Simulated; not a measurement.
**Run report: BH5O3, molecular dynamics (part 1 of 5)**

- system: BH5O3
- method: RKS PBE/6-31G*

It belongs to a series of runs on one base structure; here: dynamics from the highest image of the converged band. Figures and captions count atoms from 1; the log counts them from 0 in places.

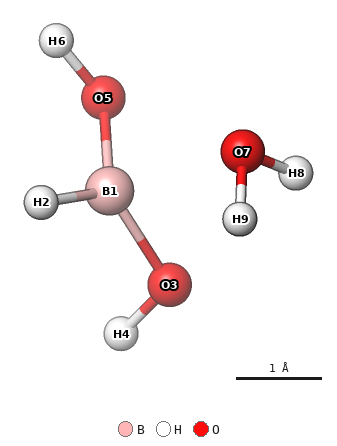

Figure 1. The starting structure (ball-and-stick view, seen at a tilt; atoms are numbered from 1 in the order of the input). Bond lengths as drawn: B–H 1.22 Å, B–O 1.39 to 1.42 Å and H–O 0.97 to 0.98 Å.

Results in brief

```json
{"quantity": "outcome", "value": "finished"}
{"quantity": "mean temperature over the second half", "value": "297 K"}
{"quantity": "trajectory", "value": "200 steps, 100 fs"}
{"quantity": "ensemble", "value": "nve"}
{"quantity": "temperature in the input", "value": "100.0 K"}
{"quantity": "time step", "value": "0.5 fs"}
{"quantity": "potential energy (last step)", "value": "−6892.8511 eV"}
{"quantity": "mean-field energy (last step)", "value": "−6892.8511 eV"}
{"quantity": "largest force (length of the vector) (last step)", "value": "0.966 eV/Å"}
{"quantity": "hardware", "value": "1 thread of Arm Neoverse V2, 24 GiB of memory available, shared host"}
{"quantity": "wall time", "value": "5.1 min"}
{"quantity": "peak memory", "value": "0.11 GiB"}
```

Notes

So short a trajectory is not equilibrated.

Input
```yaml
crystal:
  periodic: [false, false, false]
  atoms:
    - { symbol: B, position_ang: [-0.061957, -0.257113, 0.094067] }
    - { symbol: H, position_ang: [-0.319709, -1.013134, 1.018566] }
    - { symbol: O, position_ang: [1.285687, 0.051526, -0.23108] }
    - { symbol: H, position_ang: [1.730934, -0.70902, -0.645284] }
    - { symbol: O, position_ang: [-1.000034, -0.046201, -0.907387] }
    - { symbol: H, position_ang: [-1.875531, -0.345589, -0.597868] }
    - { symbol: O, position_ang: [-0.193097, 1.471727, 1.189684] }
    - { symbol: H, position_ang: [0.349548, 1.947625, 0.521683] }
    - { symbol: H, position_ang: [0.466862, 1.232178, 1.87422] }
basis:
  gaussian: { orbitals: "6-31G*" }
hamiltonian:
  xc: pbe
md:
  timestep: 0.5
  n_steps: 200
  ensemble: nve
  temperature: 100.0
  initial_velocities: maxwell_boltzmann
  seed: 4839
```

Launched with:
```bash
dft run input.yaml --threads 1 --pin off --max-ram 2048MiB --backend cpu --events-out ev --progress --plain --runs-dir out
```

The program's output
```
Engine: dft, aarch64-unknown-linux-gnu
Functional definition: PBE
  parameter kappa = 0.804
  parameter beta = 0.06672455060314922
  exchange = pbe_x(kappa = kappa, mu = beta*pi^2/3)
  correlation = pbe_c(beta = beta)
782 factors; their error is unknown
mean field evaluation 1: about -6882.2831 eV, gradient 7.9e1 eV
mean field evaluation 2: about -6855.2969 eV, gradient 1.4e2 eV
mean field evaluation 4: about -6892.6056 eV, gradient 7.0e0 eV
mean field evaluation 8: about -6892.6565 eV, gradient 1.5e-1 eV
mean field -6892.65650507 eV, -253.3004545509 hartree, gradient 3.7e-5 eV, S^2 0.000000; 0 other end points of the search recorded, 0 dependent functions left out
the calculation of the forces begins
reference -6892.65652911 eV, -253.3004554346 hartree; 17, 17 occupied and 53, 53 virtual orbitals, 782 factors
md step     0: t =     0.00 fs  T =   100.0 K  F+E_penalty+E_count = -6892.65650507 eV  E_kin = 0.090482 eV  conserved = -6892.56602307 eV  (24 SCF iters)
these checks for a lower state are left out or cut short: starts, cluster_reference, orbital_swaps, neighbouring_geometries, increment
782 factors; their error is unknown
mean field evaluation 16: about -6892.6927 eV, gradient 6.5e-1 eV
mean field -6892.65484198 eV, -253.3003934333 hartree, gradient 1.0e-5 eV, S^2 0.000000; 0 other end points of the search recorded, 0 dependent functions left out
the calculation of the forces begins
reference -6892.65486598 eV, -253.3003943154 hartree; 17, 17 occupied and 53, 53 virtual orbitals, 782 factors
md step     1: t =     0.50 fs  T =    98.2 K  F+E_penalty+E_count = -6892.65484198 eV  E_kin = 0.088857 eV  conserved = -6892.56598507 eV  (27 SCF iters)
[... from here on the SCF iterations and repeated set-up lines of each step are left out, up to the last step ...]
md step     2: t =     1.00 fs  T =    92.8 K  F+E_penalty+E_count = -6892.64989700 eV  E_kin = 0.084010 eV  conserved = -6892.56588735 eV  (28 SCF iters)
md step     3: t =     1.50 fs  T =    85.6 K  F+E_penalty+E_count = -6892.64318333 eV  E_kin = 0.077415 eV  conserved = -6892.56576810 eV  (28 SCF iters)
md step     4: t =     2.00 fs  T =    78.3 K  F+E_penalty+E_count = -6892.63654929 eV  E_kin = 0.070874 eV  conserved = -6892.56567564 eV  (28 SCF iters)
md step     5: t =     2.50 fs  T =    72.7 K  F+E_penalty+E_count = -6892.63143311 eV  E_kin = 0.065788 eV  conserved = -6892.56564483 eV  (28 SCF iters)
md step     6: t =     3.00 fs  T =    69.2 K  F+E_penalty+E_count = -6892.62832785 eV  E_kin = 0.062649 eV  conserved = -6892.56567867 eV  (28 SCF iters)
md step     7: t =     3.50 fs  T =    67.4 K  F+E_penalty+E_count = -6892.62672957 eV  E_kin = 0.060981 eV  conserved = -6892.56574895 eV  (28 SCF iters)
md step     8: t =     4.00 fs  T =    66.0 K  F+E_penalty+E_count = -6892.62556214 eV  E_kin = 0.059748 eV  conserved = -6892.56581461 eV  (28 SCF iters)
md step     9: t =     4.50 fs  T =    64.1 K  F+E_penalty+E_count = -6892.62380481 eV  E_kin = 0.057960 eV  conserved = -6892.56584460 eV  (28 SCF iters)
md step    10: t =     5.00 fs  T =    60.9 K  F+E_penalty+E_count = -6892.62097722 eV  E_kin = 0.055147 eV  conserved = -6892.56583070 eV  (28 SCF iters)
md step    11: t =     5.50 fs  T =    56.9 K  F+E_penalty+E_count = -6892.61727855 eV  E_kin = 0.051492 eV  conserved = -6892.56578638 eV  (28 SCF iters)
md step    12: t =     6.00 fs  T =    52.7 K  F+E_penalty+E_count = -6892.61338879 eV  E_kin = 0.047652 eV  conserved = -6892.56573657 eV  (28 SCF iters)
md step    13: t =     6.50 fs  T =    49.0 K  F+E_penalty+E_count = -6892.61008631 eV  E_kin = 0.044381 eV  conserved = -6892.56570511 eV  (28 SCF iters)
md step    14: t =     7.00 fs  T =    46.6 K  F+E_penalty+E_count = -6892.60787306 eV  E_kin = 0.042167 eV  conserved = -6892.56570559 eV  (29 SCF iters)
md step    15: t =     7.50 fs  T =    45.3 K  F+E_penalty+E_count = -6892.60675524 eV  E_kin = 0.041018 eV  conserved = -6892.56573740 eV  (28 SCF iters)
md step    16: t =     8.00 fs  T =    44.7 K  F+E_penalty+E_count = -6892.60625115 eV  E_kin = 0.040465 eV  conserved = -6892.56578595 eV  (28 SCF iters)
md step    17: t =     8.50 fs  T =    44.0 K  F+E_penalty+E_count = -6892.60561978 eV  E_kin = 0.039792 eV  conserved = -6892.56582775 eV  (26 SCF iters)
md step    18: t =     9.00 fs  T =    42.4 K  F+E_penalty+E_count = -6892.60422945 eV  E_kin = 0.038390 eV  conserved = -6892.56583916 eV  (28 SCF iters)
md step    19: t =     9.50 fs  T =    39.9 K  F+E_penalty+E_count = -6892.60192609 eV  E_kin = 0.036119 eV  conserved = -6892.56580690 eV  (29 SCF iters)
md step    20: t =    10.00 fs  T =    37.0 K  F+E_penalty+E_count = -6892.59923322 eV  E_kin = 0.033496 eV  conserved = -6892.56573732 eV  (29 SCF iters)
md step    21: t =    10.50 fs  T =    34.9 K  F+E_penalty+E_count = -6892.59724535 eV  E_kin = 0.031587 eV  conserved = -6892.56565819 eV  (27 SCF iters)
md step    22: t =    11.00 fs  T =    34.9 K  F+E_penalty+E_count = -6892.59719277 eV  E_kin = 0.031584 eV  conserved = -6892.56560857 eV  (28 SCF iters)
md step    23: t =    11.50 fs  T =    37.8 K  F+E_penalty+E_count = -6892.59983553 eV  E_kin = 0.034216 eV  conserved = -6892.56561984 eV  (28 SCF iters)
md step    24: t =    12.00 fs  T =    43.4 K  F+E_penalty+E_count = -6892.60498680 eV  E_kin = 0.039291 eV  conserved = -6892.56569601 eV  (28 SCF iters)
md step    25: t =    12.50 fs  T =    50.4 K  F+E_penalty+E_count = -6892.61145442 eV  E_kin = 0.045645 eV  conserved = -6892.56580909 eV  (28 SCF iters)
md step    26: t =    13.00 fs  T =    57.0 K  F+E_penalty+E_count = -6892.61747178 eV  E_kin = 0.051559 eV  conserved = -6892.56591271 eV  (28 SCF iters)
md step    27: t =    13.50 fs  T =    61.3 K  F+E_penalty+E_count = -6892.62140990 eV  E_kin = 0.055444 eV  conserved = -6892.56596586 eV  (29 SCF iters)
md step    28: t =    14.00 fs  T =    62.4 K  F+E_penalty+E_count = -6892.62241382 eV  E_kin = 0.056463 eV  conserved = -6892.56595131 eV  (29 SCF iters)
md step    29: t =    14.50 fs  T =    60.6 K  F+E_penalty+E_count = -6892.62068120 eV  E_kin = 0.054802 eV  conserved = -6892.56587936 eV  (29 SCF iters)
md step    30: t =    15.00 fs  T =    57.0 K  F+E_penalty+E_count = -6892.61731174 eV  E_kin = 0.051532 eV  conserved = -6892.56578013 eV  (29 SCF iters)
md step    31: t =    15.50 fs  T =    53.2 K  F+E_penalty+E_count = -6892.61384568 eV  E_kin = 0.048156 eV  conserved = -6892.56568922 eV  (29 SCF iters)
md step    32: t =    16.00 fs  T =    50.9 K  F+E_penalty+E_count = -6892.61170352 eV  E_kin = 0.046068 eV  conserved = -6892.56563570 eV  (28 SCF iters)
md step    33: t =    16.50 fs  T =    50.9 K  F+E_penalty+E_count = -6892.61172466 eV  E_kin = 0.046091 eV  conserved = -6892.56563370 eV  (29 SCF iters)
md step    34: t =    17.00 fs  T =    53.3 K  F+E_penalty+E_count = -6892.61394045 eV  E_kin = 0.048261 eV  conserved = -6892.56567948 eV  (29 SCF iters)
md step    35: t =    17.50 fs  T =    57.3 K  F+E_penalty+E_count = -6892.61763192 eV  E_kin = 0.051878 eV  conserved = -6892.56575347 eV  (29 SCF iters)
md step    36: t =    18.00 fs  T =    61.7 K  F+E_penalty+E_count = -6892.62163985 eV  E_kin = 0.055813 eV  conserved = -6892.56582662 eV  (26 SCF iters)
md step    37: t =    18.50 fs  T =    65.2 K  F+E_penalty+E_count = -6892.62482149 eV  E_kin = 0.058951 eV  conserved = -6892.56587075 eV  (29 SCF iters)
md step    38: t =    19.00 fs  T =    67.0 K  F+E_penalty+E_count = -6892.62649041 eV  E_kin = 0.060621 eV  conserved = -6892.56586985 eV  (29 SCF iters)
md step    39: t =    19.50 fs  T =    67.2 K  F+E_penalty+E_count = -6892.62666106 eV  E_kin = 0.060833 eV  conserved = -6892.56582850 eV  (29 SCF iters)
md step    40: t =    20.00 fs  T =    66.5 K  F+E_penalty+E_count = -6892.62597307 eV  E_kin = 0.060202 eV  conserved = -6892.56577144 eV  (29 SCF iters)
md step    41: t =    20.50 fs  T =    65.8 K  F+E_penalty+E_count = -6892.62530762 eV  E_kin = 0.059576 eV  conserved = -6892.56573154 eV  (29 SCF iters)
md step    42: t =    21.00 fs  T =    65.8 K  F+E_penalty+E_count = -6892.62528413 eV  E_kin = 0.059553 eV  conserved = -6892.56573094 eV  (29 SCF iters)
md step    43: t =    21.50 fs  T =    66.5 K  F+E_penalty+E_count = -6892.62592466 eV  E_kin = 0.060158 eV  conserved = -6892.56576693 eV  (28 SCF iters)
md step    44: t =    22.00 fs  T =    67.3 K  F+E_penalty+E_count = -6892.62669563 eV  E_kin = 0.060882 eV  conserved = -6892.56581330 eV  (29 SCF iters)
md step    45: t =    22.50 fs  T =    67.5 K  F+E_penalty+E_count = -6892.62690118 eV  E_kin = 0.061063 eV  conserved = -6892.56583775 eV  (29 SCF iters)
md step    46: t =    23.00 fs  T =    66.7 K  F+E_penalty+E_count = -6892.62617515 eV  E_kin = 0.060354 eV  conserved = -6892.56582139 eV  (29 SCF iters)
md step    47: t =    23.50 fs  T =    65.2 K  F+E_penalty+E_count = -6892.62477384 eV  E_kin = 0.059005 eV  conserved = -6892.56576846 eV  (28 SCF iters)
md step    48: t =    24.00 fs  T =    63.9 K  F+E_penalty+E_count = -6892.62351727 eV  E_kin = 0.057815 eV  conserved = -6892.56570230 eV  (29 SCF iters)
md step    49: t =    24.50 fs  T =    63.9 K  F+E_penalty+E_count = -6892.62343485 eV  E_kin = 0.057782 eV  conserved = -6892.56565240 eV  (29 SCF iters)
md step    50: t =    25.00 fs  T =    65.9 K  F+E_penalty+E_count = -6892.62530712 eV  E_kin = 0.059666 eV  conserved = -6892.56564131 eV  (28 SCF iters)
md step    51: t =    25.50 fs  T =    70.3 K  F+E_penalty+E_count = -6892.62930832 eV  E_kin = 0.063632 eV  conserved = -6892.56567677 eV  (28 SCF iters)
md step    52: t =    26.00 fs  T =    76.4 K  F+E_penalty+E_count = -6892.63488061 eV  E_kin = 0.069131 eV  conserved = -6892.56574971 eV  (28 SCF iters)
md step    53: t =    26.50 fs  T =    82.9 K  F+E_penalty+E_count = -6892.64087337 eV  E_kin = 0.075036 eV  conserved = -6892.56583770 eV  (28 SCF iters)
md step    54: t =    27.00 fs  T =    88.4 K  F+E_penalty+E_count = -6892.64589533 eV  E_kin = 0.079983 eV  conserved = -6892.56591214 eV  (28 SCF iters)
md step    55: t =    27.50 fs  T =    91.5 K  F+E_penalty+E_count = -6892.64876934 eV  E_kin = 0.082823 eV  conserved = -6892.56594660 eV  (25 SCF iters)
md step    56: t =    28.00 fs  T =    91.8 K  F+E_penalty+E_count = -6892.64894985 eV  E_kin = 0.083024 eV  conserved = -6892.56592592 eV  (28 SCF iters)
md step    57: t =    28.50 fs  T =    89.4 K  F+E_penalty+E_count = -6892.64675645 eV  E_kin = 0.080902 eV  conserved = -6892.56585435 eV  (28 SCF iters)
md step    58: t =    29.00 fs  T =    85.7 K  F+E_penalty+E_count = -6892.64330562 eV  E_kin = 0.077549 eV  conserved = -6892.56575643 eV  (28 SCF iters)
md step    59: t =    29.50 fs  T =    82.3 K  F+E_penalty+E_count = -6892.64012194 eV  E_kin = 0.074452 eV  conserved = -6892.56567001 eV  (28 SCF iters)
md step    60: t =    30.00 fs  T =    80.6 K  F+E_penalty+E_count = -6892.63854986 eV  E_kin = 0.072920 eV  conserved = -6892.56562961 eV  (28 SCF iters)
md step    61: t =    30.50 fs  T =    81.3 K  F+E_penalty+E_count = -6892.63922268 eV  E_kin = 0.073574 eV  conserved = -6892.56564873 eV  (28 SCF iters)
md step    62: t =    31.00 fs  T =    84.2 K  F+E_penalty+E_count = -6892.64185381 eV  E_kin = 0.076141 eV  conserved = -6892.56571307 eV  (28 SCF iters)
md step    63: t =    31.50 fs  T =    88.0 K  F+E_penalty+E_count = -6892.64545271 eV  E_kin = 0.079663 eV  conserved = -6892.56578948 eV  (28 SCF iters)
md step    64: t =    32.00 fs  T =    91.7 K  F+E_penalty+E_count = -6892.64883073 eV  E_kin = 0.082986 eV  conserved = -6892.56584475 eV  (28 SCF iters)
md step    65: t =    32.50 fs  T =    94.2 K  F+E_penalty+E_count = -6892.65111547 eV  E_kin = 0.085254 eV  conserved = -6892.56586121 eV  (28 SCF iters)
md step    66: t =    33.00 fs  T =    95.3 K  F+E_penalty+E_count = -6892.65203288 eV  E_kin = 0.086192 eV  conserved = -6892.56584137 eV  (28 SCF iters)
md step    67: t =    33.50 fs  T =    95.1 K  F+E_penalty+E_count = -6892.65188045 eV  E_kin = 0.086078 eV  conserved = -6892.56580204 eV  (28 SCF iters)
md step    68: t =    34.00 fs  T =    94.5 K  F+E_penalty+E_count = -6892.65127468 eV  E_kin = 0.085511 eV  conserved = -6892.56576348 eV  (28 SCF iters)
md step    69: t =    34.50 fs  T =    94.0 K  F+E_penalty+E_count = -6892.65083304 eV  E_kin = 0.085092 eV  conserved = -6892.56574106 eV  (28 SCF iters)
md step    70: t =    35.00 fs  T =    94.2 K  F+E_penalty+E_count = -6892.65092955 eV  E_kin = 0.085189 eV  conserved = -6892.56574036 eV  (28 SCF iters)
md step    71: t =    35.50 fs  T =    94.9 K  F+E_penalty+E_count = -6892.65160225 eV  E_kin = 0.085845 eV  conserved = -6892.56575705 eV  (28 SCF iters)
md step    72: t =    36.00 fs  T =    96.0 K  F+E_penalty+E_count = -6892.65261843 eV  E_kin = 0.086839 eV  conserved = -6892.56577969 eV  (28 SCF iters)
md step    73: t =    36.50 fs  T =    97.1 K  F+E_penalty+E_count = -6892.65365356 eV  E_kin = 0.087859 eV  conserved = -6892.56579433 eV  (26 SCF iters)
md step    74: t =    37.00 fs  T =    98.1 K  F+E_penalty+E_count = -6892.65451014 eV  E_kin = 0.088720 eV  conserved = -6892.56578989 eV  (28 SCF iters)
md step    75: t =    37.50 fs  T =    98.9 K  F+E_penalty+E_count = -6892.65528950 eV  E_kin = 0.089526 eV  conserved = -6892.56576345 eV  (28 SCF iters)
md step    76: t =    38.00 fs  T =   100.2 K  F+E_penalty+E_count = -6892.65643028 eV  E_kin = 0.090706 eV  conserved = -6892.56572417 eV  (28 SCF iters)
md step    77: t =    38.50 fs  T =   102.6 K  F+E_penalty+E_count = -6892.65855706 eV  E_kin = 0.092865 eV  conserved = -6892.56569223 eV  (28 SCF iters)
md step    78: t =    39.00 fs  T =   106.6 K  F+E_penalty+E_count = -6892.66216267 eV  E_kin = 0.096472 eV  conserved = -6892.56569023 eV  (27 SCF iters)
md step    79: t =    39.50 fs  T =   112.2 K  F+E_penalty+E_count = -6892.66726161 eV  E_kin = 0.101532 eV  conserved = -6892.56572951 eV  (27 SCF iters)
md step    80: t =    40.00 fs  T =   118.7 K  F+E_penalty+E_count = -6892.67322267 eV  E_kin = 0.107423 eV  conserved = -6892.56580011 eV  (27 SCF iters)
md step    81: t =    40.50 fs  T =   124.9 K  F+E_penalty+E_count = -6892.67892785 eV  E_kin = 0.113055 eV  conserved = -6892.56587322 eV  (27 SCF iters)
md step    82: t =    41.00 fs  T =   129.6 K  F+E_penalty+E_count = -6892.68321728 eV  E_kin = 0.117301 eV  conserved = -6892.56591592 eV  (27 SCF iters)
md step    83: t =    41.50 fs  T =   132.1 K  F+E_penalty+E_count = -6892.68539874 eV  E_kin = 0.119490 eV  conserved = -6892.56590825 eV  (27 SCF iters)
md step    84: t =    42.00 fs  T =   132.3 K  F+E_penalty+E_count = -6892.68556224 eV  E_kin = 0.119710 eV  conserved = -6892.56585195 eV  (27 SCF iters)
md step    85: t =    42.50 fs  T =   131.3 K  F+E_penalty+E_count = -6892.68456202 eV  E_kin = 0.118794 eV  conserved = -6892.56576791 eV  (27 SCF iters)
md step    86: t =    43.00 fs  T =   130.4 K  F+E_penalty+E_count = -6892.68370179 eV  E_kin = 0.118017 eV  conserved = -6892.56568524 eV  (28 SCF iters)
md step    87: t =    43.50 fs  T =   131.1 K  F+E_penalty+E_count = -6892.68428111 eV  E_kin = 0.118651 eV  conserved = -6892.56563021 eV  (27 SCF iters)
md step    88: t =    44.00 fs  T =   134.3 K  F+E_penalty+E_count = -6892.68718047 eV  E_kin = 0.121562 eV  conserved = -6892.56561820 eV  (27 SCF iters)
md step    89: t =    44.50 fs  T =   140.3 K  F+E_penalty+E_count = -6892.69261516 eV  E_kin = 0.126965 eV  conserved = -6892.56565008 eV  (27 SCF iters)
md step    90: t =    45.00 fs  T =   148.5 K  F+E_penalty+E_count = -6892.70011461 eV  E_kin = 0.134401 eV  conserved = -6892.56571384 eV  (27 SCF iters)
md step    91: t =    45.50 fs  T =   158.0 K  F+E_penalty+E_count = -6892.70871060 eV  E_kin = 0.142922 eV  conserved = -6892.56578847 eV  (28 SCF iters)
md step    92: t =    46.00 fs  T =   167.3 K  F+E_penalty+E_count = -6892.71726826 eV  E_kin = 0.151418 eV  conserved = -6892.56585036 eV  (25 SCF iters)
md step    93: t =    46.50 fs  T =   175.7 K  F+E_penalty+E_count = -6892.72485687 eV  E_kin = 0.158976 eV  conserved = -6892.56588062 eV  (28 SCF iters)
md step    94: t =    47.00 fs  T =   182.5 K  F+E_penalty+E_count = -6892.73104078 eV  E_kin = 0.165169 eV  conserved = -6892.56587227 eV  (28 SCF iters)
md step    95: t =    47.50 fs  T =   188.0 K  F+E_penalty+E_count = -6892.73598000 eV  E_kin = 0.170146 eV  conserved = -6892.56583422 eV  (28 SCF iters)
md step    96: t =    48.00 fs  T =   192.9 K  F+E_penalty+E_count = -6892.74028836 eV  E_kin = 0.174501 eV  conserved = -6892.56578744 eV  (27 SCF iters)
md step    97: t =    48.50 fs  T =   197.8 K  F+E_penalty+E_count = -6892.74470660 eV  E_kin = 0.178952 eV  conserved = -6892.56575462 eV  (27 SCF iters)
md step    98: t =    49.00 fs  T =   203.4 K  F+E_penalty+E_count = -6892.74975398 eV  E_kin = 0.184006 eV  conserved = -6892.56574762 eV  (27 SCF iters)
md step    99: t =    49.50 fs  T =   209.7 K  F+E_penalty+E_count = -6892.75554596 eV  E_kin = 0.189784 eV  conserved = -6892.56576193 eV  (27 SCF iters)
md step   100: t =    50.00 fs  T =   216.7 K  F+E_penalty+E_count = -6892.76185993 eV  E_kin = 0.196078 eV  conserved = -6892.56578232 eV  (27 SCF iters)
md step   101: t =    50.50 fs  T =   223.9 K  F+E_penalty+E_count = -6892.76836773 eV  E_kin = 0.202573 eV  conserved = -6892.56579428 eV  (27 SCF iters)
md step   102: t =    51.00 fs  T =   231.1 K  F+E_penalty+E_count = -6892.77486157 eV  E_kin = 0.209068 eV  conserved = -6892.56579311 eV  (27 SCF iters)
md step   103: t =    51.50 fs  T =   238.2 K  F+E_penalty+E_count = -6892.78133682 eV  E_kin = 0.215552 eV  conserved = -6892.56578457 eV  (27 SCF iters)
md step   104: t =    52.00 fs  T =   245.5 K  F+E_penalty+E_count = -6892.78791339 eV  E_kin = 0.222134 eV  conserved = -6892.56577963 eV  (28 SCF iters)
md step   105: t =    52.50 fs  T =   253.0 K  F+E_penalty+E_count = -6892.79467228 eV  E_kin = 0.228885 eV  conserved = -6892.56578740 eV  (28 SCF iters)
md step   106: t =    53.00 fs  T =   260.5 K  F+E_penalty+E_count = -6892.80151181 eV  E_kin = 0.235701 eV  conserved = -6892.56581123 eV  (28 SCF iters)
md step   107: t =    53.50 fs  T =   267.7 K  F+E_penalty+E_count = -6892.80809180 eV  E_kin = 0.242244 eV  conserved = -6892.56584745 eV  (27 SCF iters)
md step   108: t =    54.00 fs  T =   274.1 K  F+E_penalty+E_count = -6892.81388445 eV  E_kin = 0.247997 eV  conserved = -6892.56588743 eV  (27 SCF iters)
```
